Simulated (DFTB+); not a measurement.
**CHNS (thiocyanic acid): DFTB1**

Aim: the energy change on altering one bond length of CHNS (thiocyanic acid) at DFTB1, from 2 runs. 

Program for the calculation: DFTB+ 25.1.

15 further runs of the same task are left out: 15 set aside as unsound or not needed.

**1. The molecule**

CHNS has 4 atoms, charge 0, and is taken as a singlet. As SMILES, `N#CS`. The shape is that of a GFN2-xTB optimisation.

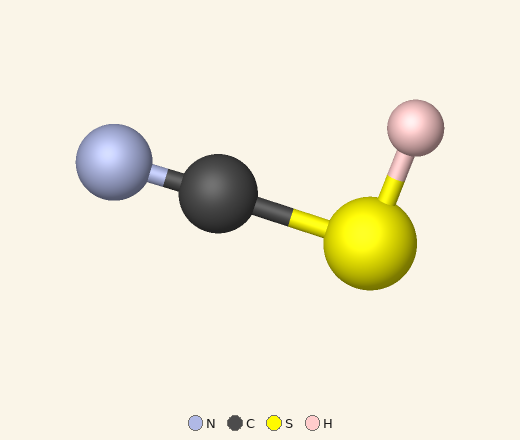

Viewed from a chosen angle; nitrogen light blue, carbon dark grey, sulfur yellow, hydrogen pink.

**2. Energy and gradient at DFTB1**

dftb_in.hsd

```
Geometry = {
  TypeNames = {
    "N" "C" "S" "H"
  }
  TypesAndCoordinates [Angstrom] = {
    1 0.955920 -0.216370 1.455800
    2 0.358870 -0.277000 0.481500
    3 -0.510440 -0.405480 -0.954310
    4 -0.804350 0.898850 -0.982990
  }
}

Hamiltonian = DFTB {
  SCC = No
  SlaterKosterFiles = Type2FileNames {
    Prefix = "slakos/"
    Separator = ""
    Suffix = ".spl"
    LowerCaseTypeName = Yes
  }
  MaxAngularMomentum = {
    N = "p"
    C = "p"
    S = "d"
    H = "s"
  }
  Charge = 0
  Filling = Fermi {
    Temperature [Kelvin] = 300
  }
}

Analysis = {
  PrintForces = Yes
}

Options = {
  WriteResultsTag = Yes
}

InputVersion = 25.1
```

Started as:

```sh
dftb+ > output.log
```

Standard output:

```text
|  DFTB+ development version (commit: a23bfb2)

Reading input file 'dftb_in.hsd'
Parser version: 14

--------------------------------------------------------------------------------
Reading SK-files:
./slakos/nn.spl
./slakos/nc.spl
./slakos/ns.spl
./slakos/nh.spl
./slakos/cc.spl
./slakos/cs.spl
./slakos/ch.spl
./slakos/ss.spl
./slakos/sh.spl
./slakos/hh.spl
Done.

Processed input in HSD format written to 'dftb_pin.hsd'

Starting initialization...
--------------------------------------------------------------------------------
OpenMP threads:              1
Chosen random seed:          305635883
Current stacksize:           unlimited
Mode:                        Static calculation
Self consistent charges:     No
Spin polarisation:           No
Nr. of up electrons:             8.000000
Nr. of down electrons:           8.000000
Periodic boundaries:         No
Electronic solver:           Relatively robust
Electronic temperature:              0.950045E-03 H      0.258520E-01 eV
Included shells:             N:  s, p
                             C:  s, p
                             S:  s, p, d
                             H:  s
Extra options:
                             Mulliken analysis
                             Force calculation
Force type                   original

--------------------------------------------------------------------------------

***  Geometry step: 0

Total Energy:                       -6.8845422953 H         -187.3379 eV
Extrapolated to 0K:                 -6.8845422953 H         -187.3379 eV
Total Mermin free energy:           -6.8845422953 H         -187.3379 eV
Force related energy:               -6.8845422953 H         -187.3379 eV

--------------------------------------------------------------------------------
--------------------------------------------------------------------------------
--------------------------------------------------------------------------------
Missing                                +       0.00 (100.0%)       0.00 (100.0%)
Total                                  =       0.00 (100.0%)       0.00 (100.0%)
--------------------------------------------------------------------------------
```

detailed.out:

```text
Fermi distribution function

 Total charge:    -0.00000000

 Atomic gross charges (e)
 Atom           Charge
    1      -0.55699187
    2       0.37177260
    3      -0.04434703
    4       0.22956631

Nr. of electrons (up):     16.00000000
Atom populations (up)
 Atom       Population
    1       5.55699187
    2       3.62822740
    3       6.04434703
    4       0.77043369

l-shell populations (up)
 Atom Sh.   l       Population
    1   1   0       1.64372478
    1   2   1       3.91326709
    2   1   0       1.17003789
    2   2   1       2.45818951
    3   1   0       1.76881230
    3   2   1       4.24461417
    3   3   2       0.03092056
    4   1   0       0.77043369

Orbital populations (up)
 Atom Sh.   l   m       Population  Label
    1   1   0   0       1.64372478  s
    1   2   1  -1       1.21971130  p_y
    1   2   1   0       1.38176067  p_z
    1   2   1   1       1.31179513  p_x
    2   1   0   0       1.17003789  s
    2   2   1  -1       0.80189310  p_y
    2   2   1   0       0.83329884  p_z
    2   2   1   1       0.82299758  p_x
    3   1   0   0       1.76881230  s
    3   2   1  -1       1.34985185  p_y
    3   2   1   0       1.27969974  p_z
    3   2   1   1       1.61506258  p_x
    3   3   2  -2       0.00615237  d_xy
    3   3   2  -1       0.01755720  d_yz
    3   3   2   0       0.00837813  d_z2
    3   3   2   1       0.00550951  d_xz
    3   3   2   2      -0.00667666  d_x2-y2
    4   1   0   0       0.77043369  s

Fermi level:                        -0.1679031548 H           -4.5689 eV
Band energy:                        -7.2315524646 H         -196.7806 eV
TS:                                  0.0000000000 H            0.0000 eV
Band free energy (E-TS):            -7.2315524646 H         -196.7806 eV
Extrapolated E(0K):                 -7.2315524646 H         -196.7806 eV
Output electrons (q):     16.0000000000

Energy H0:                          -7.2315524646 H         -196.7806 eV
Total Electronic energy:            -7.2315524646 H         -196.7806 eV
Repulsive energy:                    0.3470101694 H            9.4426 eV
Total energy:                       -6.8845422953 H         -187.3379 eV
Extrapolated to 0:                  -6.8845422953 H         -187.3379 eV
Total Mermin free energy:           -6.8845422953 H         -187.3379 eV
Force related energy:               -6.8845422953 H         -187.3379 eV

Non-constrained calculation

Non-SCC calculation

Total Forces
    1      0.027363895848      0.002308488127      0.044571089827
    2     -0.027879095821     -0.006167940444     -0.046755934169
    3      0.004936497498     -0.003616213697      0.006729951185
    4     -0.004421297526      0.007475666013     -0.004545106844

Maximal derivative component:        0.467559E-01 au

Dipole moment:   -1.06020582    0.45705447   -1.54050620 au
Dipole moment:   -2.69477462    1.16171669   -3.91557651 Debye
```

Run time: 0.1 s. Hardware: 1 thread of Intel Xeon Platinum 8375C at 2.90GHz (Ice Lake), shared host.

**3. The distorted shape, same level**

mol.gen

```
4 C
N C S H
   1  1      1.045459     -0.207277      1.601914
   2  2      0.358870     -0.277000      0.481500
   3  3     -0.510440     -0.405480     -0.954310
   4  4     -0.804350      0.898850     -0.982990
```

dftb_in.hsd

```
Geometry = GenFormat {
  <<< "mol.gen"
}

Hamiltonian = DFTB {
  SCC = No
  SlaterKosterFiles = Type2FileNames {
    Prefix = "slakos/"
    Separator = ""
    Suffix = ".spl"
    LowerCaseTypeName = Yes
  }
  MaxAngularMomentum = {
    N = "p"
    C = "p"
    S = "d"
    H = "s"
  }
  Filling = Fermi {
    Temperature [Kelvin] = 300
  }
}

Analysis = {
  PrintForces = Yes
}

Options = {
  WriteResultsTag = Yes
}

InputVersion = 25.1
```

Started as:

```sh
dftb+ > run.log
```

Standard output:

```text
|  DFTB+ development version (commit: a23bfb2)

Reading input file 'dftb_in.hsd'
Parser version: 14

--------------------------------------------------------------------------------
Reading SK-files:
./slakos/nn.spl
./slakos/nc.spl
./slakos/ns.spl
./slakos/nh.spl
./slakos/cc.spl
./slakos/cs.spl
./slakos/ch.spl
./slakos/ss.spl
./slakos/sh.spl
./slakos/hh.spl
Done.

Processed input in HSD format written to 'dftb_pin.hsd'

Starting initialization...
--------------------------------------------------------------------------------
OpenMP threads:              1
Chosen random seed:          305635986
Current stacksize:           unlimited
Mode:                        Static calculation
Self consistent charges:     No
Spin polarisation:           No
Nr. of up electrons:             8.000000
Nr. of down electrons:           8.000000
Periodic boundaries:         No
Electronic solver:           Relatively robust
Electronic temperature:              0.950045E-03 H      0.258520E-01 eV
Included shells:             N:  s, p
                             C:  s, p
                             S:  s, p, d
                             H:  s
Extra options:
                             Mulliken analysis
                             Force calculation
Force type                   original

--------------------------------------------------------------------------------

***  Geometry step: 0

Total Energy:                       -6.8508493713 H         -186.4211 eV
Extrapolated to 0K:                 -6.8508493713 H         -186.4211 eV
Total Mermin free energy:           -6.8508493713 H         -186.4211 eV
Force related energy:               -6.8508493713 H         -186.4211 eV

--------------------------------------------------------------------------------
--------------------------------------------------------------------------------
--------------------------------------------------------------------------------
Missing                                +       0.00 (100.0%)       0.00 (100.0%)
Total                                  =       0.00 (100.0%)       0.00 (100.0%)
--------------------------------------------------------------------------------
```

detailed.out:

```text
Fermi distribution function

 Total charge:    -0.00000000

 Atomic gross charges (e)
 Atom           Charge
    1      -0.78865761
    2       0.48170638
    3       0.06442518
    4       0.24252605

Nr. of electrons (up):     16.00000000
Atom populations (up)
 Atom       Population
    1       5.78865761
    2       3.51829362
    3       5.93557482
    4       0.75747395

l-shell populations (up)
 Atom Sh.   l       Population
    1   1   0       1.73047710
    1   2   1       4.05818052
    2   1   0       1.23572339
    2   2   1       2.28257022
    3   1   0       1.76903013
    3   2   1       4.12012777
    3   3   2       0.04641692
    4   1   0       0.75747395

Orbital populations (up)
 Atom Sh.   l   m       Population  Label
    1   1   0   0       1.73047710  s
    1   2   1  -1       1.32316484  p_y
    1   2   1   0       1.34575249  p_z
    1   2   1   1       1.38926319  p_x
    2   1   0   0       1.23572339  s
    2   2   1  -1       0.72181730  p_y
    2   2   1   0       0.79021358  p_z
    2   2   1   1       0.77053935  p_x
    3   1   0   0       1.76903013  s
    3   2   1  -1       1.33232213  p_y
    3   2   1   0       1.24321456  p_z
    3   2   1   1       1.54459108  p_x
    3   3   2  -2       0.00826437  d_xy
    3   3   2  -1       0.02243998  d_yz
    3   3   2   0       0.01287900  d_z2
    3   3   2   1       0.00824808  d_xz
    3   3   2   2      -0.00541451  d_x2-y2
    4   1   0   0       0.75747395  s

Fermi level:                        -0.1884292419 H           -5.1274 eV
Band energy:                        -7.0321052618 H         -191.3533 eV
TS:                                  0.0000000000 H            0.0000 eV
Band free energy (E-TS):            -7.0321052618 H         -191.3533 eV
Extrapolated E(0K):                 -7.0321052618 H         -191.3533 eV
Output electrons (q):     16.0000000000

Energy H0:                          -7.0321052618 H         -191.3533 eV
Total Electronic energy:            -7.0321052618 H         -191.3533 eV
Repulsive energy:                    0.1812558905 H            4.9322 eV
Total energy:                       -6.8508493713 H         -186.4211 eV
Extrapolated to 0:                  -6.8508493713 H         -186.4211 eV
Total Mermin free energy:           -6.8508493713 H         -186.4211 eV
Force related energy:               -6.8508493713 H         -186.4211 eV

Non-constrained calculation

Non-SCC calculation

Total Forces
    1     -0.110963156057     -0.012304344934     -0.181377682082
    2      0.097095073465      0.007232233699      0.157410131130
    3      0.018211329976     -0.002842618187      0.028237939683
    4     -0.004343247384      0.007914729422     -0.004270388731

Maximal derivative component:        0.181378E+00 au

Dipole moment:   -1.66220344    0.41934784   -2.51579659 au
Dipole moment:   -4.22490007    1.06587598   -6.39451761 Debye
```

Run time: 0.08 s. Hardware: 1 thread of Intel Xeon Platinum 8375C at 2.90GHz (Ice Lake), shared host.

**4. Outcome**

At DFTB1:

```
                                                         quantity        value
                                        first shape: total energy  -6.88454 Eh
                                       first shape: dipole moment       4.89 D
                                         first shape: HOMO energy     -6.97 eV
                                         first shape: LUMO energy     -2.17 eV
                                       first shape: HOMO–LUMO gap      4.79 eV
                            first shape: largest force on an atom   2.817 eV/Å
                                    distorted shape: total energy  -6.85085 Eh
                                   distorted shape: dipole moment       7.74 D
                                     distorted shape: HOMO energy     -6.99 eV
                                     distorted shape: LUMO energy     -3.27 eV
                                   distorted shape: HOMO–LUMO gap      3.72 eV
                        distorted shape: largest force on an atom  10.952 eV/Å
energy change with the N1–C2 bond stretched from 1.144 to 1.316 Å     0.917 eV
```

With the N1–C2 bond stretched from 1.144 to 1.316 Å the energy rises by 0.92 eV (21.1 kcal/mol). The first shape isn't relaxed at this level, so the change isn't measured from a minimum. The largest force (first shape) is 2.82 eV/Å: the shape isn't a stationary point for this species at this level. The dipole (first shape) comes from point charges on the atoms alone, without atomic dipoles, so it is partial. Mulliken charges (first shape) run from -0.56 on N1 to +0.37 on C2. The dipole (distorted shape) comes from point charges on the atoms alone, without atomic dipoles, so it is partial.
